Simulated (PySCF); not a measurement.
## Electronic structure of C2H10BNO2Si2 in real space

```xyz
18

O     2.2724   -1.3987   -0.4831
B     1.8826   -0.1001   -0.5882
O     2.6513    0.7283   -1.3628
C     0.5542    0.3690    0.1093
C     0.0330   -0.5423    1.2445
Si   -1.8200   -0.2496    1.4714
N    -2.2144    0.2276   -0.1631
Si   -0.8331    0.5021   -1.1850
H     3.0681   -1.5652   -1.0008
H     2.3289    1.6332   -1.3896
H     0.6718    1.4061    0.4765
H     0.1794   -1.5980    0.9604
H     0.6082   -0.3955    2.1729
H    -2.1222    0.8217    2.4788
H    -2.5707   -1.4712    1.9046
H    -3.1681    0.3049   -0.4977
H    -0.6979   -0.5096   -2.2832
H    -0.8379    1.8472   -1.8496
```

Geometry: PBE0-D3(BJ)/def2-SVP.

Level of theory: PySCF, PBE0/pcSseg-1, SCF density, gas phase, non-relativistic.

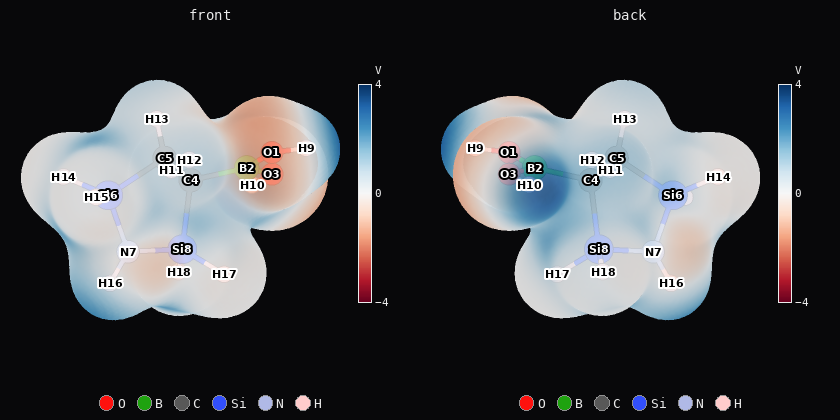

Figure 1. The electrostatic potential painted on the density surface at 0.004 e/bohr³, seen from the front and from behind; the colour scale runs from red (negative) to blue (positive).

> Which sites attract a positive test charge, and which a negative one?

A positive charge is drawn to the negative regions and a negative charge to the positive ones. The most negative region (about −1.6 V) lies over O1, the most positive (about +3.2 V) over H10. O1 is a likely acceptor of a hydrogen bond.

> What dipole moment does the calculation give?

Its dipole moment is 1.23 D.

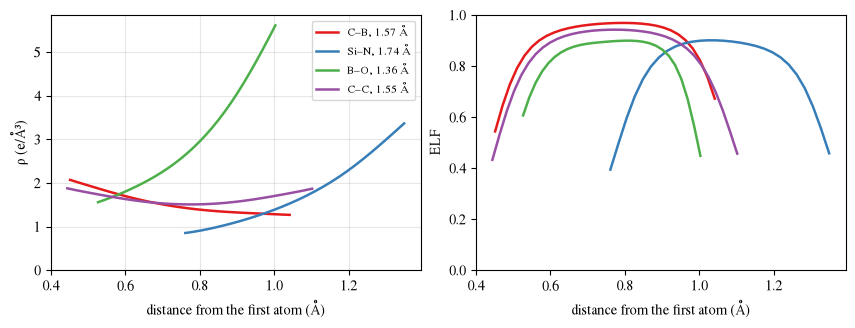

Figure 2. Electron density and electron localisation function along straight lines between neighbouring atoms. The curves leave out the atomic cores.

> What can be read from the curves?

C–B (1.57 Å): the density is about 1.4 e/Å³ at the midpoint; the ELF peaks at about 0.95 between the atoms; a covalent bond.
Si–N (1.74 Å): the density is about 1 e/Å³ at the midpoint; the ELF peaks at about 0.90 between the atoms: a polar covalent bond.
B–O (1.36 Å): ρ is about 2.1 e/Å³ halfway; the ELF peaks at about 0.90 between the atoms; a short, strongly polar bond.
C–C (1.55 Å): ρ at the midpoint is about 1.5 e/Å³; the ELF peaks at about 0.95 between the atoms (a covalent bond).

Run time: the PBE0/pcSseg-1 NMR shielding run behind this (18 atoms in its input) took 77 s (wall time) on one thread of Arm Neoverse N1, with a peak memory of 1.1 GiB. The host was shared with other jobs.
